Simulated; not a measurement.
## AlH4SClO: molecular dynamics (part 1 of 3)

System: AlH4SClO.
Method: RKS PBE0-D4/6-31G*.

It belongs to a series of runs on one base structure; here: dynamics from the highest image of the converged band.

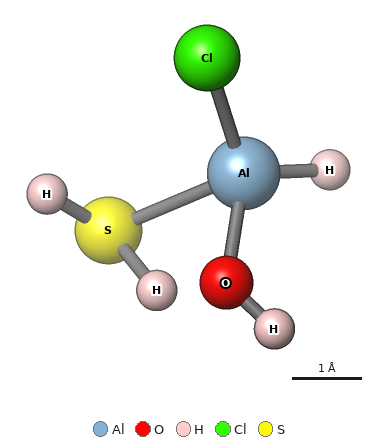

Figure 1. The structure as given in the input (ball-and-stick view, seen at a tilt). Sticks mark near contacts. Bond lengths as drawn: Al–Cl 2.12 Å, Al–H 1.58 Å, Al–O 1.82 Å, Al–S 2.41 Å, H–O 0.97 Å and H–S 1.35 to 1.55 Å.

### Input
```yaml
crystal:
  periodic: [false, false, false]
  atoms:
    - { symbol: Al, position_ang: [0.102542, 0.290817, 0.121616] }
    - { symbol: O, position_ang: [-0.029453, -0.110431, 1.896061] }
    - { symbol: H, position_ang: [-0.814723, -0.55012, 2.24802] }
    - { symbol: Cl, position_ang: [1.94198, -0.327753, -0.722307] }
    - { symbol: H, position_ang: [-1.244456, 0.182808, -0.697008] }
    - { symbol: S, position_ang: [0.367806, 2.483262, 1.096416] }
    - { symbol: H, position_ang: [1.703453, 2.399148, 1.253136] }
    - { symbol: H, position_ang: [0.068052, 1.263269, 2.000065] }
basis:
  gaussian: { orbitals: "6-31G*" }
hamiltonian:
  xc: pbe0
  dispersion: d4
md:
  timestep: 0.5
  n_steps: 184
  ensemble: nve
  temperature: 300.0
  initial_velocities: maxwell_boltzmann
  seed: 8373
```

Run on 1 thread of Arm Neoverse V2, 24 GiB of memory available, shared host.

Launch command:
```bash
dft run input.yaml --threads 1 --pin off --max-ram 2048MiB --backend cpu --events-out ev --progress --plain --runs-dir out
```

### The program's output
```
Engine: dft, aarch64-unknown-linux-gnu
Functional definition: PBE0
  parameter a = 0.25
  parameter kappa = 0.804
  parameter beta = 0.06672455060314922
  exchange = (1 - a)*pbe_x(kappa = kappa, mu = beta*pi^2/3) + a*exact_x
  correlation = pbe_c(beta = beta)
809 factors; integrals over basis functions are off by at most 7.4e-4 eV
mean field evaluation 1: about -32051.6373 eV, gradient 4.6e1 eV
mean field evaluation 2: about -32045.4224 eV, gradient 7.4e1 eV
mean field evaluation 4: about -32055.4578 eV, gradient 1.9e0 eV
mean field evaluation 8: about -32055.4823 eV, gradient 6.9e-2 eV
mean field evaluation 16: about -32055.4823 eV, gradient 2.9e-5 eV
mean field -32055.48227039 eV, -1178.0172454504 hartree, gradient 2.9e-5 eV, S^2 0.000000; 0 other end points of the search recorded, 0 dependent functions left out
the calculation of the forces begins
reference -32055.48230233 eV, -1178.0172466243 hartree; 29, 29 occupied and 51, 51 virtual orbitals, 809 factors
md step     0: t =     0.00 fs  T =   300.0 K  F+E_penalty+E_count = -32055.64626100 eV  E_kin = 0.232668 eV  conserved = -32055.41359300 eV  (25 SCF iters)
these checks for a lower state are left out or cut short: starts, cluster_reference, orbital_swaps, neighbouring_geometries, increment
809 factors; integrals over basis functions are off by at most 7.5e-4 eV
mean field -32055.48029237 eV, -1178.0171727595 hartree, gradient 1.3e-5 eV, S^2 0.000000; 0 other end points of the search recorded, 0 dependent functions left out
the calculation of the forces begins
reference -32055.48032430 eV, -1178.0171739330 hartree; 29, 29 occupied and 51, 51 virtual orbitals, 809 factors
md step     1: t =     0.50 fs  T =   297.4 K  F+E_penalty+E_count = -32055.64424409 eV  E_kin = 0.230688 eV  conserved = -32055.41355566 eV  (28 SCF iters)
[... from here on the SCF iterations and repeated set-up lines of each step are left out, up to the last step ...]
md step     2: t =     1.00 fs  T =   290.7 K  F+E_penalty+E_count = -32055.63892748 eV  E_kin = 0.225447 eV  conserved = -32055.41348049 eV  (28 SCF iters)
md step     3: t =     1.50 fs  T =   281.1 K  F+E_penalty+E_count = -32055.63144288 eV  E_kin = 0.218047 eV  conserved = -32055.41339582 eV  (28 SCF iters)
md step     4: t =     2.00 fs  T =   270.4 K  F+E_penalty+E_count = -32055.62307703 eV  E_kin = 0.209746 eV  conserved = -32055.41333150 eV  (29 SCF iters)
md step     5: t =     2.50 fs  T =   259.8 K  F+E_penalty+E_count = -32055.61481471 eV  E_kin = 0.201513 eV  conserved = -32055.41330147 eV  (29 SCF iters)
md step     6: t =     3.00 fs  T =   249.9 K  F+E_penalty+E_count = -32055.60712668 eV  E_kin = 0.193831 eV  conserved = -32055.41329583 eV  (29 SCF iters)
md step     7: t =     3.50 fs  T =   240.9 K  F+E_penalty+E_count = -32055.60012057 eV  E_kin = 0.186832 eV  conserved = -32055.41328846 eV  (29 SCF iters)
md step     8: t =     4.00 fs  T =   233.0 K  F+E_penalty+E_count = -32055.59393132 eV  E_kin = 0.180676 eV  conserved = -32055.41325530 eV  (29 SCF iters)
md step     9: t =     4.50 fs  T =   226.8 K  F+E_penalty+E_count = -32055.58908684 eV  E_kin = 0.175898 eV  conserved = -32055.41318883 eV  (29 SCF iters)
md step    10: t =     5.00 fs  T =   223.8 K  F+E_penalty+E_count = -32055.58663728 eV  E_kin = 0.173539 eV  conserved = -32055.41309823 eV  (29 SCF iters)
md step    11: t =     5.50 fs  T =   225.7 K  F+E_penalty+E_count = -32055.58801368 eV  E_kin = 0.175009 eV  conserved = -32055.41300465 eV  (28 SCF iters)
md step    12: t =     6.00 fs  T =   234.4 K  F+E_penalty+E_count = -32055.59470679 eV  E_kin = 0.181774 eV  conserved = -32055.41293230 eV  (28 SCF iters)
md step    13: t =     6.50 fs  T =   251.4 K  F+E_penalty+E_count = -32055.60790405 eV  E_kin = 0.195003 eV  conserved = -32055.41290124 eV  (28 SCF iters)
md step    14: t =     7.00 fs  T =   277.6 K  F+E_penalty+E_count = -32055.62818577 eV  E_kin = 0.215258 eV  conserved = -32055.41292731 eV  (28 SCF iters)
md step    15: t =     7.50 fs  T =   312.4 K  F+E_penalty+E_count = -32055.65530157 eV  E_kin = 0.242276 eV  conserved = -32055.41302590 eV  (28 SCF iters)
md step    16: t =     8.00 fs  T =   354.3 K  F+E_penalty+E_count = -32055.68798025 eV  E_kin = 0.274761 eV  conserved = -32055.41321881 eV  (28 SCF iters)
md step    17: t =     8.50 fs  T =   399.9 K  F+E_penalty+E_count = -32055.72368133 eV  E_kin = 0.310144 eV  conserved = -32055.41353696 eV  (25 SCF iters)
md step    18: t =     9.00 fs  T =   443.9 K  F+E_penalty+E_count = -32055.75824491 eV  E_kin = 0.344233 eV  conserved = -32055.41401174 eV  (28 SCF iters, 3 dispersion substeps)
md step    19: t =     9.50 fs  T =   478.4 K  F+E_penalty+E_count = -32055.78561903 eV  E_kin = 0.370997 eV  conserved = -32055.41462232 eV  (28 SCF iters, 3 dispersion substeps)
md step    20: t =    10.00 fs  T =   494.1 K  F+E_penalty+E_count = -32055.79840884 eV  E_kin = 0.383206 eV  conserved = -32055.41520300 eV  (28 SCF iters, 3 dispersion substeps)
md step    21: t =    10.50 fs  T =   483.7 K  F+E_penalty+E_count = -32055.79054298 eV  E_kin = 0.375174 eV  conserved = -32055.41536913 eV  (28 SCF iters, 3 dispersion substeps)
md step    22: t =    11.00 fs  T =   448.8 K  F+E_penalty+E_count = -32055.76277290 eV  E_kin = 0.348084 eV  conserved = -32055.41468896 eV  (28 SCF iters, 3 dispersion substeps)
md step    23: t =    11.50 fs  T =   406.0 K  F+E_penalty+E_count = -32055.72810468 eV  E_kin = 0.314854 eV  conserved = -32055.41325077 eV  (28 SCF iters, 3 dispersion substeps)
md step    24: t =    12.00 fs  T =   383.2 K  F+E_penalty+E_count = -32055.70925738 eV  E_kin = 0.297165 eV  conserved = -32055.41209288 eV  (28 SCF iters, 3 dispersion substeps)
md step    25: t =    12.50 fs  T =   400.9 K  F+E_penalty+E_count = -32055.72336401 eV  E_kin = 0.310951 eV  conserved = -32055.41241292 eV  (28 SCF iters, 3 dispersion substeps)
md step    26: t =    13.00 fs  T =   453.2 K  F+E_penalty+E_count = -32055.76556829 eV  E_kin = 0.351478 eV  conserved = -32055.41409062 eV  (28 SCF iters, 3 dispersion substeps)
md step    27: t =    13.50 fs  T =   509.5 K  F+E_penalty+E_count = -32055.81092405 eV  E_kin = 0.395156 eV  conserved = -32055.41576803 eV  (28 SCF iters, 3 dispersion substeps)
md step    28: t =    14.00 fs  T =   537.7 K  F+E_penalty+E_count = -32055.83343828 eV  E_kin = 0.417047 eV  conserved = -32055.41639127 eV  (28 SCF iters, 3 dispersion substeps)
md step    29: t =    14.50 fs  T =   523.3 K  F+E_penalty+E_count = -32055.82180015 eV  E_kin = 0.405857 eV  conserved = -32055.41594273 eV  (28 SCF iters, 3 dispersion substeps)
md step    30: t =    15.00 fs  T =   471.7 K  F+E_penalty+E_count = -32055.78080517 eV  E_kin = 0.365846 eV  conserved = -32055.41495877 eV  (28 SCF iters, 3 dispersion substeps)
md step    31: t =    15.50 fs  T =   400.0 K  F+E_penalty+E_count = -32055.72412202 eV  E_kin = 0.310188 eV  conserved = -32055.41393382 eV  (28 SCF iters, 3 dispersion substeps)
md step    32: t =    16.00 fs  T =   327.2 K  F+E_penalty+E_count = -32055.66689815 eV  E_kin = 0.253777 eV  conserved = -32055.41312115 eV  (28 SCF iters, 3 dispersion substeps)
md step    33: t =    16.50 fs  T =   269.5 K  F+E_penalty+E_count = -32055.62158895 eV  E_kin = 0.209001 eV  conserved = -32055.41258826 eV  (28 SCF iters, 3 dispersion substeps)
md step    34: t =    17.00 fs  T =   237.6 K  F+E_penalty+E_count = -32055.59658605 eV  E_kin = 0.184273 eV  conserved = -32055.41231269 eV  (23 SCF iters, 3 dispersion substeps)
md step    35: t =    17.50 fs  T =   237.3 K  F+E_penalty+E_count = -32055.59630654 eV  E_kin = 0.184051 eV  conserved = -32055.41225583 eV  (23 SCF iters, 3 dispersion substeps)
md step    36: t =    18.00 fs  T =   269.8 K  F+E_penalty+E_count = -32055.62167274 eV  E_kin = 0.209273 eV  conserved = -32055.41239949 eV  (25 SCF iters, 3 dispersion substeps)
md step    37: t =    18.50 fs  T =   332.1 K  F+E_penalty+E_count = -32055.67035883 eV  E_kin = 0.257592 eV  conserved = -32055.41276718 eV  (28 SCF iters, 3 dispersion substeps)
md step    38: t =    19.00 fs  T =   416.6 K  F+E_penalty+E_count = -32055.73648562 eV  E_kin = 0.323063 eV  conserved = -32055.41342230 eV  (28 SCF iters, 3 dispersion substeps)
md step    39: t =    19.50 fs  T =   509.8 K  F+E_penalty+E_count = -32055.80983807 eV  E_kin = 0.395417 eV  conserved = -32055.41442123 eV  (28 SCF iters, 3 dispersion substeps)
md step    40: t =    20.00 fs  T =   592.7 K  F+E_penalty+E_count = -32055.87537996 eV  E_kin = 0.459687 eV  conserved = -32055.41569263 eV  (28 SCF iters, 3 dispersion substeps)
md step    41: t =    20.50 fs  T =   642.2 K  F+E_penalty+E_count = -32055.91489520 eV  E_kin = 0.498042 eV  conserved = -32055.41685311 eV  (28 SCF iters, 3 dispersion substeps)
md step    42: t =    21.00 fs  T =   639.7 K  F+E_penalty+E_count = -32055.91327504 eV  E_kin = 0.496148 eV  conserved = -32055.41712753 eV  (28 SCF iters, 3 dispersion substeps)
md step    43: t =    21.50 fs  T =   585.6 K  F+E_penalty+E_count = -32055.86992641 eV  E_kin = 0.454147 eV  conserved = -32055.41577932 eV  (28 SCF iters, 3 dispersion substeps)
md step    44: t =    22.00 fs  T =   509.2 K  F+E_penalty+E_count = -32055.80816676 eV  E_kin = 0.394953 eV  conserved = -32055.41321419 eV  (28 SCF iters, 3 dispersion substeps)
md step    45: t =    22.50 fs  T =   459.0 K  F+E_penalty+E_count = -32055.76738823 eV  E_kin = 0.355953 eV  conserved = -32055.41143546 eV  (28 SCF iters, 3 dispersion substeps)
md step    46: t =    23.00 fs  T =   466.6 K  F+E_penalty+E_count = -32055.77395774 eV  E_kin = 0.361858 eV  conserved = -32055.41209935 eV  (28 SCF iters, 3 dispersion substeps)
md step    47: t =    23.50 fs  T =   520.8 K  F+E_penalty+E_count = -32055.81826909 eV  E_kin = 0.403906 eV  conserved = -32055.41436275 eV  (28 SCF iters, 3 dispersion substeps)
md step    48: t =    24.00 fs  T =   580.1 K  F+E_penalty+E_count = -32055.86604284 eV  E_kin = 0.449911 eV  conserved = -32055.41613223 eV  (28 SCF iters, 3 dispersion substeps)
md step    49: t =    24.50 fs  T =   607.9 K  F+E_penalty+E_count = -32055.88796175 eV  E_kin = 0.471490 eV  conserved = -32055.41647131 eV  (28 SCF iters, 3 dispersion substeps)
md step    50: t =    25.00 fs  T =   592.0 K  F+E_penalty+E_count = -32055.87494811 eV  E_kin = 0.459156 eV  conserved = -32055.41579223 eV  (28 SCF iters, 3 dispersion substeps)
md step    51: t =    25.50 fs  T =   540.5 K  F+E_penalty+E_count = -32055.83400799 eV  E_kin = 0.419206 eV  conserved = -32055.41480206 eV  (28 SCF iters, 3 dispersion substeps)
md step    52: t =    26.00 fs  T =   469.9 K  F+E_penalty+E_count = -32055.77831821 eV  E_kin = 0.364404 eV  conserved = -32055.41391392 eV  (28 SCF iters, 3 dispersion substeps)
md step    53: t =    26.50 fs  T =   396.4 K  F+E_penalty+E_count = -32055.72069211 eV  E_kin = 0.307447 eV  conserved = -32055.41324561 eV  (28 SCF iters, 3 dispersion substeps)
md step    54: t =    27.00 fs  T =   333.3 K  F+E_penalty+E_count = -32055.67126225 eV  E_kin = 0.258481 eV  conserved = -32055.41278085 eV  (25 SCF iters, 3 dispersion substeps)
md step    55: t =    27.50 fs  T =   289.9 K  F+E_penalty+E_count = -32055.63730837 eV  E_kin = 0.224826 eV  conserved = -32055.41248240 eV  (22 SCF iters, 3 dispersion substeps)
md step    56: t =    28.00 fs  T =   272.4 K  F+E_penalty+E_count = -32055.62359357 eV  E_kin = 0.211265 eV  conserved = -32055.41232809 eV  (23 SCF iters, 3 dispersion substeps)
md step    57: t =    28.50 fs  T =   284.0 K  F+E_penalty+E_count = -32055.63258714 eV  E_kin = 0.220271 eV  conserved = -32055.41231645 eV  (24 SCF iters, 3 dispersion substeps)
md step    58: t =    29.00 fs  T =   324.9 K  F+E_penalty+E_count = -32055.66444967 eV  E_kin = 0.251977 eV  conserved = -32055.41247253 eV  (28 SCF iters, 3 dispersion substeps)
md step    59: t =    29.50 fs  T =   391.7 K  F+E_penalty+E_count = -32055.71667726 eV  E_kin = 0.303814 eV  conserved = -32055.41286326 eV  (28 SCF iters, 3 dispersion substeps)
md step    60: t =    30.00 fs  T =   476.6 K  F+E_penalty+E_count = -32055.78320417 eV  E_kin = 0.369604 eV  conserved = -32055.41360042 eV  (28 SCF iters, 3 dispersion substeps)
md step    61: t =    30.50 fs  T =   565.1 K  F+E_penalty+E_count = -32055.85301696 eV  E_kin = 0.438243 eV  conserved = -32055.41477422 eV  (28 SCF iters, 3 dispersion substeps)
md step    62: t =    31.00 fs  T =   635.8 K  F+E_penalty+E_count = -32055.90938804 eV  E_kin = 0.493136 eV  conserved = -32055.41625220 eV  (28 SCF iters, 3 dispersion substeps)
md step    63: t =    31.50 fs  T =   664.5 K  F+E_penalty+E_count = -32055.93273373 eV  E_kin = 0.515367 eV  conserved = -32055.41736669 eV  (28 SCF iters, 3 dispersion substeps)
md step    64: t =    32.00 fs  T =   637.3 K  F+E_penalty+E_count = -32055.91116859 eV  E_kin = 0.494273 eV  conserved = -32055.41689595 eV  (28 SCF iters, 3 dispersion substeps)
md step    65: t =    32.50 fs  T =   571.6 K  F+E_penalty+E_count = -32055.85750100 eV  E_kin = 0.443307 eV  conserved = -32055.41419362 eV  (28 SCF iters, 3 dispersion substeps)
md step    66: t =    33.00 fs  T =   521.1 K  F+E_penalty+E_count = -32055.81528882 eV  E_kin = 0.404165 eV  conserved = -32055.41112425 eV  (28 SCF iters, 3 dispersion substeps)
md step    67: t =    33.50 fs  T =   539.8 K  F+E_penalty+E_count = -32055.82974515 eV  E_kin = 0.418640 eV  conserved = -32055.41110557 eV  (28 SCF iters, 3 dispersion substeps)
md step    68: t =    34.00 fs  T =   627.2 K  F+E_penalty+E_count = -32055.90087681 eV  E_kin = 0.486449 eV  conserved = -32055.41442805 eV  (28 SCF iters, 3 dispersion substeps)
md step    69: t =    34.50 fs  T =   725.1 K  F+E_penalty+E_count = -32055.98000921 eV  E_kin = 0.562325 eV  conserved = -32055.41768399 eV  (28 SCF iters, 3 dispersion substeps)
md step    70: t =    35.00 fs  T =   771.2 K  F+E_penalty+E_count = -32056.01657176 eV  E_kin = 0.598089 eV  conserved = -32055.41848237 eV  (28 SCF iters, 3 dispersion substeps)
md step    71: t =    35.50 fs  T =   743.8 K  F+E_penalty+E_count = -32055.99407550 eV  E_kin = 0.576833 eV  conserved = -32055.41724260 eV  (28 SCF iters, 3 dispersion substeps)
md step    72: t =    36.00 fs  T =   660.1 K  F+E_penalty+E_count = -32055.92733550 eV  E_kin = 0.511982 eV  conserved = -32055.41535392 eV  (28 SCF iters, 3 dispersion substeps)
md step    73: t =    36.50 fs  T =   553.8 K  F+E_penalty+E_count = -32055.84319770 eV  E_kin = 0.429481 eV  conserved = -32055.41371688 eV  (25 SCF iters, 3 dispersion substeps)
md step    74: t =    37.00 fs  T =   456.2 K  F+E_penalty+E_count = -32055.76639820 eV  E_kin = 0.353792 eV  conserved = -32055.41260642 eV  (28 SCF iters, 3 dispersion substeps)
md step    75: t =    37.50 fs  T =   389.9 K  F+E_penalty+E_count = -32055.71437045 eV  E_kin = 0.302380 eV  conserved = -32055.41199026 eV  (28 SCF iters, 3 dispersion substeps)
md step    76: t =    38.00 fs  T =   367.7 K  F+E_penalty+E_count = -32055.69700142 eV  E_kin = 0.285209 eV  conserved = -32055.41179270 eV  (23 SCF iters, 3 dispersion substeps)
md step    77: t =    38.50 fs  T =   393.8 K  F+E_penalty+E_count = -32055.71743819 eV  E_kin = 0.305424 eV  conserved = -32055.41201391 eV  (23 SCF iters, 3 dispersion substeps)
md step    78: t =    39.00 fs  T =   463.3 K  F+E_penalty+E_count = -32055.77204016 eV  E_kin = 0.359300 eV  conserved = -32055.41274065 eV  (28 SCF iters, 3 dispersion substeps)
md step    79: t =    39.50 fs  T =   561.1 K  F+E_penalty+E_count = -32055.84924138 eV  E_kin = 0.435157 eV  conserved = -32055.41408429 eV  (28 SCF iters, 3 dispersion substeps)
md step    80: t =    40.00 fs  T =   660.7 K  F+E_penalty+E_count = -32055.92843081 eV  E_kin = 0.512432 eV  conserved = -32055.41599889 eV  (28 SCF iters, 3 dispersion substeps)
md step    81: t =    40.50 fs  T =   727.0 K  F+E_penalty+E_count = -32055.98174547 eV  E_kin = 0.563810 eV  conserved = -32055.41793565 eV  (28 SCF iters, 3 dispersion substeps)
md step    82: t =    41.00 fs  T =   728.7 K  F+E_penalty+E_count = -32055.98367209 eV  E_kin = 0.565124 eV  conserved = -32055.41854767 eV  (28 SCF iters, 3 dispersion substeps)
```

Run time: the PBE0-D4/6-31G* dynamics run behind this (8 atoms in its input) took 12 min of wall time on one thread of Arm Neoverse V2. The machine was shared, so the time is rough. The program was a development build.
